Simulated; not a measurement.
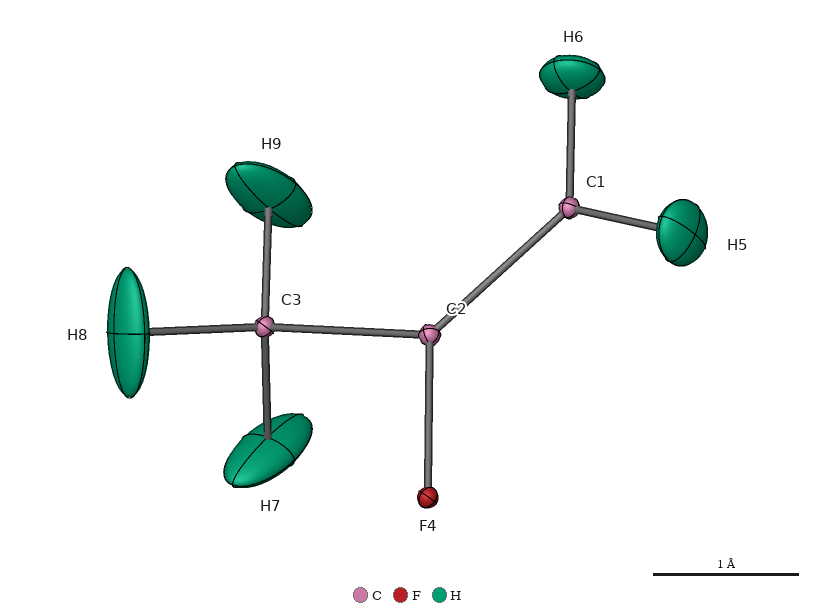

Displacement ellipsoids at the 50 % level, from the internal vibrations of the free molecule (harmonic, no overall translation or rotation; no half-axis is drawn under 0.075 Å). Vibrations computed with RKS PBE0-D4/def2-TZVP. Temperature: 400 K.

Question: Which atom moves most?

Answer: H7, H8, with U_eq = 0.0365 Å².

Question: Does H8 move more along its bond or across it?

Answer: Across it: the root-mean-square amplitude is 0.075 Å along the bond and up to 0.291 Å across, since bending and torsion are softer than stretching.

Give the displacement parameters, one line for each set of equivalent atoms.

| atom | U_eq (Å²) | rms amplitudes (Å) |
| --- | --- | --- |
| C1 | 0.0012 | 0.033, 0.035, 0.038 |
| C2 | 0.0016 | 0.032, 0.036, 0.051 |
| C3 | 0.0011 | 0.020, 0.037, 0.040 |
| F4 | 0.00090 | 0.023, 0.031, 0.035 |
| H5 | 0.0176 | 0.078, 0.146, 0.159 |
| H6 | 0.0164 | 0.077, 0.146, 0.149 |
| H7, H8 | 0.0365 | 0.075, 0.139, 0.291 |
| H9 | 0.0340 | 0.079, 0.142, 0.275 |

Run time: the PBE0-D4/def2-TZVP vibrational analysis behind this (9 atoms in its input) took 53 s of wall time on 4 threads of Arm Neoverse V1. The command was `dft run in.yaml --threads 4 --pin off --events-out ev --progress --plain --max-ram 10444MiB`. The host was shared, so the time is rough. The program was a development build.
